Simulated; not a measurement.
BHBrClF₂: several calculations on one system

Part 1: Relaxation

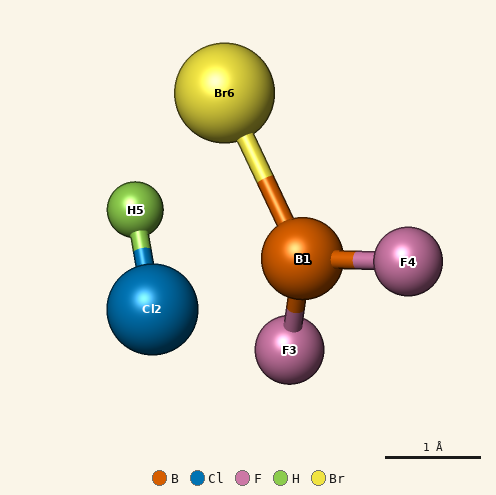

Starting structure of BHBrClF₂ (started from a transition state, displaced along its imaginary mode). A ball-and-stick model, seen at a tilt.

Level of theory: RKS PBE0-D4/def2-TZVP.

Input file:
```yaml
crystal:
  periodic: [false, false, false]
  atoms:
    - {symbol: B, position_ang: [0.022804, -0.553463, 0.311367]}
    - {symbol: Cl, position_ang: [-1.049664, 1.035794, -0.809462]}
    - {symbol: F, position_ang: [-0.164263, -1.629447, -0.470716]}
    - {symbol: F, position_ang: [-0.607425, -0.540377, 1.497564]}
    - {symbol: H, position_ang: [0.070191, 1.288163, -0.696966]}
    - {symbol: Br, position_ang: [1.728257, 0.399229, 0.168213]}
basis:
  gaussian: {orbitals: def2-TZVP}
hamiltonian: {xc: pbe0, dispersion: d4}
relax: {f_tol: 0.005, max_steps: 200}
```

Run as
```bash
dft run in.yaml --threads 4 --pin off --events-out ev --progress --plain --max-ram 9574MiB
```

> Predict the outcome.

H5 moves most after the best rigid fit: 0.92 Å. Largest moves by element: H 0.92 Å, Cl 0.53 Å, Br 0.53 Å, B 0.50 Å, F 0.21 Å. Near-neighbour distances that change, for instance: H5–Br6 2.071 → 3.376 Å, B1–Cl2 2.221 → 3.250 Å, Cl2–Br6 3.013 → 3.876 Å, Cl2–H5 1.153 → 1.280 Å. Bond angles that change, for instance: F3–B1–F4 117.2° → 119.8°, F3–B1–Br6 117.9° → 120.1°. The energy falls by 24.3 kcal/mol in 17 accepted moves (19 points after the start). The largest force component goes from 7.1 to 0.0012 eV/Å. The line search rejected the trial steps at points 5, 12 of the run, counted from 0. Cost: 54 s on 4 threads of Arm Neoverse V2, with other jobs on the host.

The structure at the end:

```xyz
6

B     0.2551   -0.9123    0.5622
Cl   -1.3455    1.3941   -1.0743
F    -0.0878   -1.7832   -0.3509
F    -0.5251   -0.7084    1.5916
H    -0.2320    2.0185   -1.1691
Br    1.9352   -0.0087    0.4405
```

After the run, drawn alike:

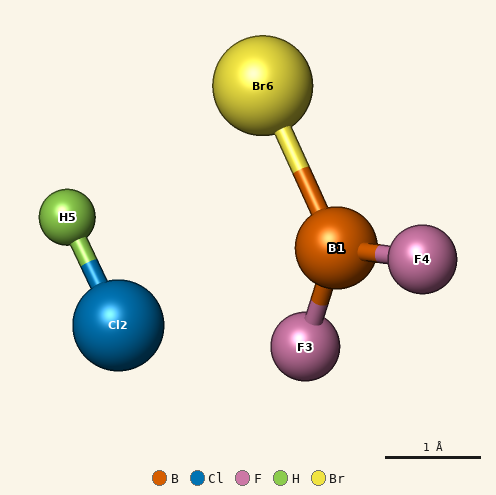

Part 2: Relaxation

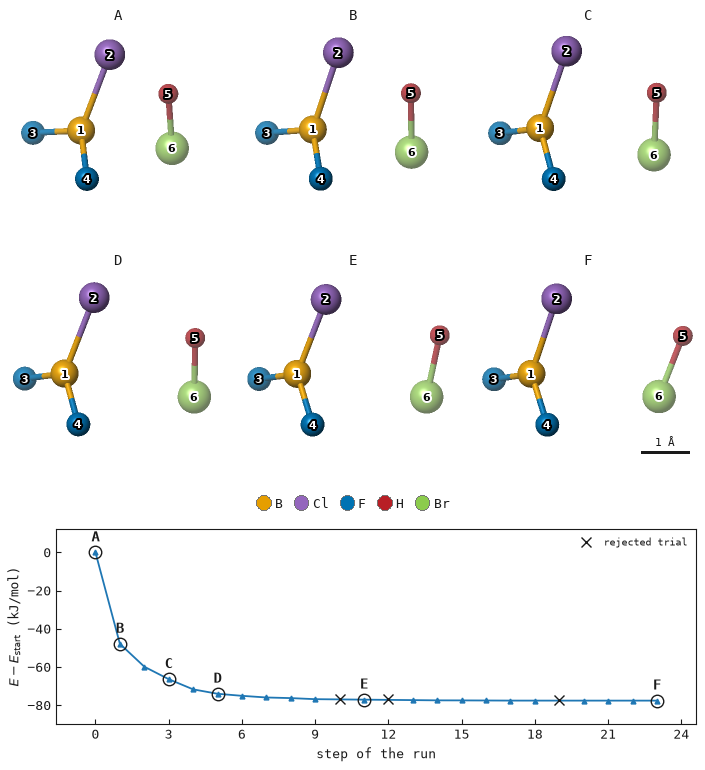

Frames of a relaxation of BHBrClF2 (started from a transition state, displaced along its imaginary mode), marked on the history of the run. Style: ball-and-stick. Shown at a tilt.

Level of theory: RKS PBE0-D4/def2-TZVP. (force threshold 0.005 eV/Å; at most 200 steps)

Describe the path.

Answer. After 20 accepted moves (23 points after the start) the energy has fallen by 77.6 kJ/mol. Largest force component: 3.5 eV/Å at the start, 0.0049 eV/Å at the end. The line search rejected the trial steps at points 10, 12, 19 of the run, counted from 0. The largest move after the best rigid fit is that of H5, 1.10 Å. By element the largest moves are H 1.10 Å, Cl 0.59 Å, B 0.51 Å, Br 0.45 Å, F 0.23 Å. Near-neighbour distances that change, for instance: Cl2–H5 1.945 → 3.511 Å, B1–Br6 2.435 → 3.391 Å, Cl2–Br6 3.067 → 3.918 Å, H5–Br6 1.340 → 1.421 Å. Bond angles that change, for instance: Cl2–B1–F3 118.2° → 120.3°. From step 0 to 1: H5 moves most (0.19 Å), energy −47.8 kJ/mol. From step 1 to 3: H5 moves most (0.27 Å), energy −18.5 kJ/mol. From step 3 to 5: Br6 moves most (0.24 Å), energy −7.63 kJ/mol. From step 5 to 11: H5 moves most (0.23 Å), energy −3.08 kJ/mol. From step 11 to 23: H5 moves most (0.21 Å), energy −0.51 kJ/mol.

```tsv
step	E − E(0), kJ/mol	largest force component, eV/Å	note
0	0.00	3.5235	
1	-47.84	1.1198	
2	-59.80	0.9376	
3	-66.35	0.9432	
4	-71.67	0.7757	
5	-73.98	0.6452	
6	-75.06	0.5308	
7	-75.92	0.4033	
8	-76.25	0.4087	
9	-76.81	0.2064	
10	-76.51	0.3006	rejected
11	-77.06	0.1595	
12	-76.85	0.3427	rejected
13	-77.30	0.1082	
14	-77.43	0.0675	
15	-77.45	0.0563	
16	-77.50	0.1286	
17	-77.56	0.0288	
18	-77.56	0.0406	
19	-77.50	0.1197	rejected
20	-77.57	0.0192	
21	-77.57	0.0163	
22	-77.57	0.0093	
23	-77.57	0.0049
```

Part 3: Reaction

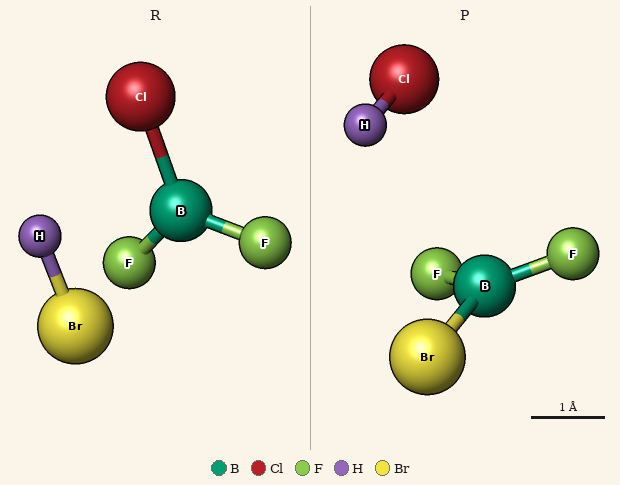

Reactant (R) and product (P) of one elementary step of BHBrClF2. Style: ball-and-stick. Shown from a free direction.

Stationary points at PBE0-D4/def2-TZVP, single-point energies with CCSD(T)/CBS, CAM-B3LYP-D4, CCSD(T), SPW92 (LDA) (def2-TZVPP where no basis is named). The energies are electronic, without zero-point or thermal terms, and both ends are the minima reached downhill from the saddle, with any fragments still in contact. CCSD(T)/CBS stands for a frozen-core estimate: MP2 correlation extrapolated from def2-TZVPP and def2-QZVPP, CCSD(T) minus MP2 from the smaller set.

Question: Predict the saddle point between them and the barrier.

Answer: Counted by bonded pieces, R holds BClF₂ + HBr and P holds BBrF₂ + HCl. From R over the saddle to P, bonds form: B–Br (3.39 → 2.20 → 1.91 Å), Cl–H (3.51 → 1.55 → 1.28 Å). Bonds break: B–Cl (1.75 → 2.00 → 3.25 Å), Br–H (1.42 → 1.71 → 3.38 Å). The saddle has one imaginary mode, 712i cm⁻¹. With CCSD(T)/CBS the barrier is 25.8 kcal/mol from R and 23.3 kcal/mol from P, and P lies 2.5 kcal/mol above R.

```tsv
level	barrier from R (kcal/mol)	barrier from P (kcal/mol)	P less R (kcal/mol)
CCSD(T)/CBS	25.8	23.3	2.5
CAM-B3LYP-D4	26.8	23.5	3.3
CCSD(T)	27.2	24.5	2.7
SPW92 (LDA)	8.2	5.3	2.9
```

Against CCSD(T)/CBS, CAM-B3LYP-D4 comes closest on the barrier from R (+1.0 kcal/mol) and SPW92 (LDA) misses most (−17.6 kcal/mol).

The saddle point in the same view, with dashed sticks for the bonds that form or break:

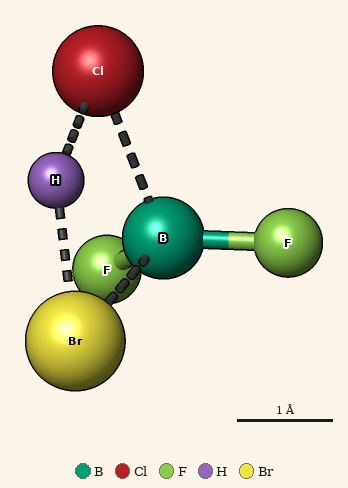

Limits of the set-up: the start holds two separate molecules, 3.4 Å apart at their closest, whose relative position is a soft coordinate.
